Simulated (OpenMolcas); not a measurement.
# SnCl4 (tin tetrachloride): MP2/ANO-RCC-VDZP (DKH2)

What is the energy change on altering one bond length of SnCl4 (tin tetrachloride) at MP2/ANO-RCC-VDZP (DKH2)? 

Program for the calculation: OpenMolcas 26.06.

**1. The structure to begin with**

SnCl4 has 5 atoms, charge 0, and is taken as a singlet. As SMILES, `[Cl][Sn]([Cl])([Cl])[Cl]`. The shape comes from GFN2-xTB, which is rough for such elements, and wasn't checked as a minimum.

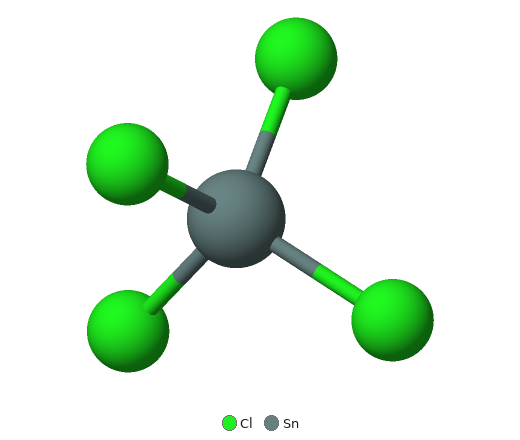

Viewed from a chosen angle; chlorine green, tin teal.

**2. Energy and gradient at MP2/ANO-RCC-VDZP (DKH2)**

Contents of job.input:

```
* Cl4Sn MP2
&GATEWAY
Coord
5
angstrom
Cl      -1.109120      -0.162470       2.025240
Sn      -0.000560      -0.000790      -0.001920
Cl       1.923730      -1.289290       0.068230
Cl      -1.380640      -0.757650      -1.700180
Cl       0.566590       2.210200      -0.391380
Basis
ANO-RCC-VDZP
Group
NoSym
&SEWARD
Relativistic
R02O02
Expert
&SCF
PrOrbitals
1 1
&MBPT2
Frozen
38
Grdt
&ALASKA
```

The run is started by

```sh
$ export MOLCAS_MEM=1860
$ pymolcas job.input > job.log
```

The log of the run:

```text
--- Start Module: gateway ---
[...]
--- Stop Module: gateway /rc=_RC_ALL_IS_WELL_ ---
[...]
 ###    WARNING:  EXPERT option is ON!                                       ###
 ###############################################################################
               SEWARD will generate:
[...]
      Basis functions          115
[...]
       Convergence after  11 Iterations
[...]
::    Total SCF energy                              -8016.3361203167
[...]
      Total spin, S                                     0.0000000000
[...]
      Total electronic charge=  118.000000
      Total            charge=   -0.000000
[...]
--- Start Module: mbpt2 ---
[...]
WARNING!
Default frozen orbitals as non valence orbitals is overwritten by user input.
Default values:  38
[...]
       Reference weight ( Cref**2 )         =        0.74489
::    Total MBPT2 energy                            -8017.3022955630
[...]
      Dipole Moment (debye):
      Origin of the operator (angstrom)=   -0.0002   -0.0003   -0.0006
                   X= -7.2215E-03               Y= -3.9882E-03               Z= -1.7205E-02           Total=  1.9080E-02
      Quadrupole Moment (debye*angstrom):
[...]
      Total MBPT2 calculations                          13.26     15.64
--- Stop Module: mbpt2 /rc=_RC_ALL_IS_WELL_ ---
[...]
--- Start Module: alaska ---
[...]
 *              Molecular gradients               *
 **************************************************
  Irreducible representation: a
 ------------------------------------------------------------------------------------------
                              X                       Y                       Z
 ------------------------------------------------------------------------------------------
  CL1              -2.52153902213337E-03   -3.18515138327591E-04    4.70905225558482E-03
  SN2              -2.67543832130056E-04    1.09063543961355E-04   -3.25942581263949E-04
  CL3               4.68366663453423E-03   -3.07763127415939E-03    2.47279352666885E-04
  CL4              -3.17761344675915E-03   -1.70471479767187E-03   -3.84354975699353E-03
  CL5               1.28302966627736E-03    4.99179766666913E-03   -7.86839270162432E-04
 ------------------------------------------------------------------------------------------
--- Stop Module: alaska /rc=_RC_ALL_IS_WELL_ ---
[...]
```

It took 4.1 min on 1 thread of Arm Neoverse V1, shared host; peak memory 0.77 GiB.

**3. The distorted shape**

Contents of job.inp:

```
&GATEWAY
  Coord
  5
  angstrom
  Cl      -1.676265      -2.373442       2.414697
  Sn      -0.567705      -2.211762       0.387537
  Cl       1.356585      -3.500262       0.457687
  Cl      -1.947785      -2.968622      -1.310723
  Cl       0.566590       2.210200      -0.391380
  Basis = ANO-RCC-VDZP
  Group = NoSym

&SEWARD
  Relativistic = R02O02
  Expert

&SCF
  PrOrbitals = 1 1

&MBPT2
  Frozen = 38
  Grdt

&ALASKA
```

The run is started by

```sh
$ export MOLCAS_MEM=1860
$ pymolcas job.inp > job.log
```

The log of the run:

```text
--- Start Module: gateway ---
[...]
--- Stop Module: gateway /rc=_RC_ALL_IS_WELL_ ---
[...]
 ###    WARNING:  EXPERT option is ON!                                       ###
 ###############################################################################
               SEWARD will generate:
[...]
      Basis functions          115
[...]
       Convergence after  16 Iterations
[...]
::    Total SCF energy                              -8016.1439685270
[...]
      Total spin, S                                     0.0000000000
[...]
      Total electronic charge=  118.000000
      Total            charge=   -0.000000
[...]
--- Start Module: mbpt2 ---
[...]
WARNING!
Default frozen orbitals as non valence orbitals is overwritten by user input.
Default values:  38
[...]
       Reference weight ( Cref**2 )         =        0.68389
::    Total MBPT2 energy                            -8017.1497006664
[...]
      Dipole Moment (debye):
      Origin of the operator (angstrom)=   -0.4910   -1.9136    0.3364
                   X=  7.0273E-01               Y=  2.7661E+00               Z= -4.9948E-01           Total=  2.8974E+00
      Quadrupole Moment (debye*angstrom):
[...]
      Total MBPT2 calculations                          14.35     16.14
--- Stop Module: mbpt2 /rc=_RC_ALL_IS_WELL_ ---
[...]
--- Start Module: alaska ---
[...]
 *              Molecular gradients               *
 **************************************************
  Irreducible representation: a
 ------------------------------------------------------------------------------------------
                              X                       Y                       Z
 ------------------------------------------------------------------------------------------
  CL1               5.25907147125793E-03    4.38764982665996E-03   -8.46408393952203E-03
  SN2              -7.12053341328467E-03   -2.66360646606252E-02    4.56403571759179E-03
  CL3              -6.24994820908142E-03    8.63062091743316E-03   -8.83067262124948E-04
  CL4               6.35625812376617E-03    6.77632694089425E-03    5.98486005346643E-03
  CL5               1.75515202741039E-03    6.84146697561516E-03   -1.20174456981115E-03
 ------------------------------------------------------------------------------------------
--- Stop Module: alaska /rc=_RC_ALL_IS_WELL_ ---
[...]
```

It took 3.3 min on 1 thread of Arm Neoverse V1, shared host; peak memory 0.77 GiB.

**4. What came out**

At MP2/ANO-RCC-VDZP (DKH2), 38 core orbitals frozen:

```
                                                           quantity           value
                                          first shape: total energy  -8017.30230 Eh
                    first shape: dipole moment (mean-field density)          0.02 D
                   first shape: HOMO energy (Hartree–Fock orbitals)       -13.33 eV
                   first shape: LUMO energy (Hartree–Fock orbitals)        -0.17 eV
                 first shape: HOMO–LUMO gap (Hartree–Fock orbitals)        13.16 eV
          first shape: correlation energy (38 core orbitals frozen)      -966.2 mEh
                              first shape: largest force on an atom      0.288 eV/Å
                                      distorted shape: total energy  -8017.14970 Eh
                distorted shape: dipole moment (mean-field density)          9.57 D
               distorted shape: HOMO energy (Hartree–Fock orbitals)        -8.97 eV
               distorted shape: LUMO energy (Hartree–Fock orbitals)        -4.83 eV
             distorted shape: HOMO–LUMO gap (Hartree–Fock orbitals)         4.14 eV
      distorted shape: correlation energy (38 core orbitals frozen)     -1005.7 mEh
                          distorted shape: largest force on an atom      1.437 eV/Å
energy change with the Sn2–Cl5 bond stretched from 2.316 to 4.631 Å        4.152 eV
```

**Reading.** One bond (distorted shape) is far stretched, which a spin-restricted single reference describes badly; perturbation theory on it can break down and give far too much correlation. With the Sn2–Cl5 bond stretched from 2.316 to 4.631 Å the energy rises by 4.15 eV (96 kcal/mol). The first shape isn't relaxed at this level, so the change isn't measured from a minimum. A restricted reference can't describe the breaking bond well at this length. The largest force (first shape) is 0.29 eV/Å: the shape isn't a stationary point for this species at this level. Mulliken charges (first shape) of the mean-field density run from -0.38 on Cl1 to +1.53 on Sn2. Mulliken charges (distorted shape) of the mean-field density run from -0.54 on Cl5 to +1.44 on Sn2; they depend strongly on the basis.
